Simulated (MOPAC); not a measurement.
# C6H7N (3-methylpyridine): PM6-D3H4

Aim: the vertical ionisation energy of C6H7N (3-methylpyridine) at PM6-D3H4, from 2 runs. 

The calculation is run with MOPAC 23.2.5.

9 further runs of the same task are left out: 4 that didn't finish, 5 set aside as unsound or not needed.

## Step 1: Starting point

C6H7N: 14 atoms, total charge 0, spin state singlet. SMILES: `Cc1cccnc1`. The shape was relaxed beforehand at PM6-D3H4.

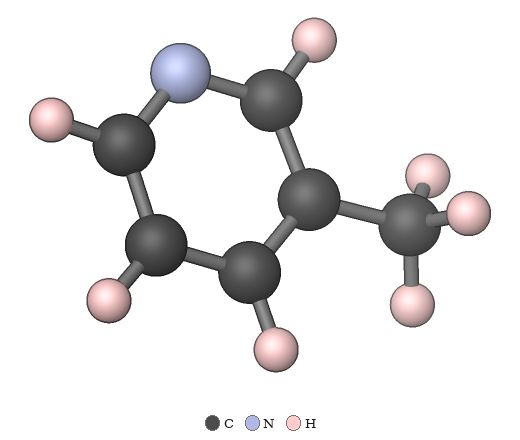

The structure, seen from a chosen angle (carbon dark grey, nitrogen light blue, hydrogen pink).

## Step 2: Vibrational wavenumbers at PM6-D3H4

File c6h7n.mop:

```
THERMO(298,398,100) FORCE SINGLET PM6-D3H4 AUX(PRECISION=6) THREADS=1

Cc1cccnc1
C      0.525210 +1    -1.524654 +1     1.327927 +1
C      0.232446 +1    -0.414569 +1     0.373807 +1
C     -1.065186 +1    -0.186806 +1    -0.108548 +1
C     -1.297237 +1     0.870472 +1    -0.991179 +1
C     -0.217739 +1     1.683880 +1    -1.372463 +1
N      1.044886 +1     1.483474 +1    -0.913989 +1
C      1.258994 +1     0.454132 +1    -0.058546 +1
H     -0.171322 +1    -2.380525 +1     1.169497 +1
H      0.403795 +1    -1.150956 +1     2.374251 +1
H      1.569067 +1    -1.895508 +1     1.198830 +1
H     -1.887874 +1    -0.828934 +1     0.203148 +1
H     -2.295447 +1     1.062363 +1    -1.377583 +1
H     -0.348539 +1     2.523955 +1    -2.062927 +1
H      2.291134 +1     0.330628 +1     0.287686 +1
```

On the command line:

```sh
$ mopac c6h7n.mop
```

c6h7n.out:

```text
MOPAC v23.2.5
PM6-D3H4 CALCULATION RESULTS
[...]
           Empirical Formula: C6 H7 N  =    14 atoms
      MOLECULAR POINT GROUP   :   C1
[...]
 DIPOLE           X         Y         Z       TOTAL
 POINT-CHG.    -1.360     1.247     0.032     1.845
 HYBRID        -0.473     0.829    -0.006     0.955
 SUM           -1.833     2.076     0.026     2.770
          GRADIENT NORM =   0.19878
[...]
          ZERO POINT ENERGY      67.725 KCAL/MOL
[...]
 FREQUENCY            29.25         C  1 -- H  9         +34.0% (999.0%)      0.0%
[...]
 FREQUENCY           181.18         C  1 -- C  2         +20.6% (246.2%)      0.0%
[...]
 FREQUENCY          2737.93         C  5 -- H 13         +61.8% ( 79.5%)    100.0%
[...]
 FREQUENCY          2750.64         C  3 -- H 11         +73.2% ( 86.5%)    100.0%
[...]
 FREQUENCY          2765.42         C  4 -- H 12         +67.9% ( 83.2%)    100.0%
[...]
 FREQUENCY          2849.32         C  1 -- H  8         +34.9% ( 55.5%)     97.8%
[...]
   TEMP. (K)   PARTITION FUNCTION   H.O.F.    ENTHALPY  HEAT CAPACITY ENTROPY
                                   KCAL/MOL   CAL/MOLE    CAL/K/MOL  CAL/K/MOL
 298.00  VIB.     0.2937D+02                  2172.8333    16.9502    14.0082
         ROT.     0.1714D+06                   888.2803     2.9808    26.9299
         INT.     0.5034D+07                  3061.1136    19.9310    40.9381
         TRA.     0.8689D+27                  1480.4672     4.9680    39.5035
         TOT.                       28.543    4541.5808    24.8990    80.4417
 298.00  VIB.     0.2937D+02                  2172.8333    16.9502    14.0082
         ROT.     0.1714D+06                   888.2803     2.9808    26.9299
[...]
           FORCE CONSTANT IN CARTESIAN COORDINATES (Millidynes/A)
    ATOM   CHEMICAL       X               Y               Z
   NUMBER   SYMBOL  FORCE CONSTANT  FORCE CONSTANT  FORCE CONSTANT
      1       C        7.550776        6.371159        5.959574
      2       C       10.981027       10.020745        2.515994
      3       C       10.260170        9.623191        2.230888
      4       C       10.108765        9.673219        2.189847
      5       C        9.623661        9.644074        2.344949
      6       N        9.595967        7.865586        1.232483
      7       C        9.861586        9.292553        2.329149
      8       H        1.209313        2.935501        1.386148
      9       H        1.093119        0.601521        3.742699
     10       H        1.209693        2.965236        1.354956
[...]
 * JOB ENDED NORMALLY *
[...]
```

Wall time 0.4 s (1 thread of Arm Neoverse N1, shared host).

## Step 3: The doublet cation: a single-point energy at PM6-D3H4

File c6h7n.mop:

```
PM6-D3H4 1SCF CHARGE=1 DISP AUX(PRECISION=9) THREADS=1
C6H7N energy

C      0.525210 1    -1.524654 1     1.327927 1
C      0.232446 1    -0.414569 1     0.373807 1
C     -1.065186 1    -0.186806 1    -0.108548 1
C     -1.297237 1     0.870472 1    -0.991179 1
C     -0.217739 1     1.683880 1    -1.372463 1
N      1.044886 1     1.483474 1    -0.913989 1
C      1.258994 1     0.454132 1    -0.058546 1
H     -0.171322 1    -2.380525 1     1.169497 1
H      0.403795 1    -1.150956 1     2.374251 1
H      1.569067 1    -1.895508 1     1.198830 1
H     -1.887874 1    -0.828934 1     0.203148 1
H     -2.295447 1     1.062363 1    -1.377583 1
H     -0.348539 1     2.523955 1    -2.062927 1
H      2.291134 1     0.330628 1     0.287686 1
```

On the command line:

```sh
$ mopac c6h7n.mop
```

c6h7n.out, shortened:

```text
MOPAC v23.2.5
PM6-D3H4 CALCULATION RESULTS
[...]
           Empirical Formula: C6 H7 N  =    14 atoms
      MOLECULAR POINT GROUP   :   C1
[...]
     SCF FIELD WAS ACHIEVED
[...]
                              SUM =        243.08273 KCAL/MOL = FINAL HEAT OF FORMATION
          TOTAL ENERGY            =       -999.68842 EV
          ELECTRONIC ENERGY       =      -4345.93002 EV
          CORE-CORE REPULSION     =       3346.24160 EV
          COSMO AREA              =        134.64 SQUARE ANGSTROMS
          COSMO VOLUME            =        125.38 CUBIC ANGSTROMS
          IONIZATION POTENTIAL    =         15.651252 EV
          ALPHA SOMO LUMO (EV)    =        -15.651 -6.588
          BETA  SOMO LUMO (EV)    =        -15.768 -8.908
          NO. OF ALPHA ELECTRONS  =         18
          NO. OF BETA  ELECTRONS  =         17
          MOLECULAR WEIGHT        =         93.1280         POINT GROUP:  C1
[...]
                             CARTESIAN COORDINATES
   1    C        0.525210000    -1.524654000     1.327927000
[...]
              NET ATOMIC CHARGES AND DIPOLE CONTRIBUTIONS
  ATOM NO.   TYPE          CHARGE      No. of ELECS.   s-Pop       p-Pop
    1          C          -0.524129        4.5241     1.10143     3.42269
    2          C           0.228193        3.7718     1.13465     2.63716
    3          C          -0.194436        4.1944     1.12444     3.07000
    4          C          -0.085070        4.0851     1.13946     2.94561
    5          C           0.169552        3.8304     1.15131     2.67914
    6          N          -0.239522        5.2395     1.71448     3.52504
    7          C           0.079694        3.9203     1.15601     2.76430
    8          H           0.222747        0.7773     0.77725
    9          H           0.239846        0.7602     0.76015
   10          H           0.218307        0.7817     0.78169
   11          H           0.220219        0.7798     0.77978
   12          H           0.215976        0.7840     0.78402
[...]
 DIPOLE           X         Y         Z       TOTAL
 POINT-CHG.    -1.146    -1.044     0.713     1.706
 HYBRID        -0.646    -0.461     0.206     0.820
 SUM           -1.793    -1.505     0.919     2.515
[...]
                    (S**2)  =    0.797326
[...]
 * JOB ENDED NORMALLY *
[...]
```

Wall time 0.06 s (1 thread of Arm Neoverse N1, shared host).

## Step 4: Results

Level: PM6-D3H4.

| quantity | value |
| --- | --- |
| run 2, PM6-D3H4: heat of formation | 28.5 kcal/mol |
| run 2, PM6-D3H4: lowest harmonic wavenumber | 29 cm⁻¹ |
| run 2, PM6-D3H4: highest harmonic wavenumber | 2849 cm⁻¹ |
| run 2, PM6-D3H4: zero-point energy | 283.4 kJ/mol |
| doublet cation: total energy | -36.73787 Eh |
| doublet cation: HOMO energy (over α and β) | -15.65 eV |
| doublet cation: LUMO energy (over α and β) | -8.91 eV |
| doublet cation: dispersion energy | -5.62 kJ/mol |
| doublet cation: heat of formation | 243.1 kcal/mol |
| doublet cation: ⟨S²⟩ | 0.797 |
| vertical ionisation energy (to the doublet cation) | 9.303 eV |

The vertical ionisation energy comes to 9.30 eV (215 kcal/mol). All 36 modes (run 2, PM6-D3H4) are real, though the softest (29 cm⁻¹) is within numerical noise.
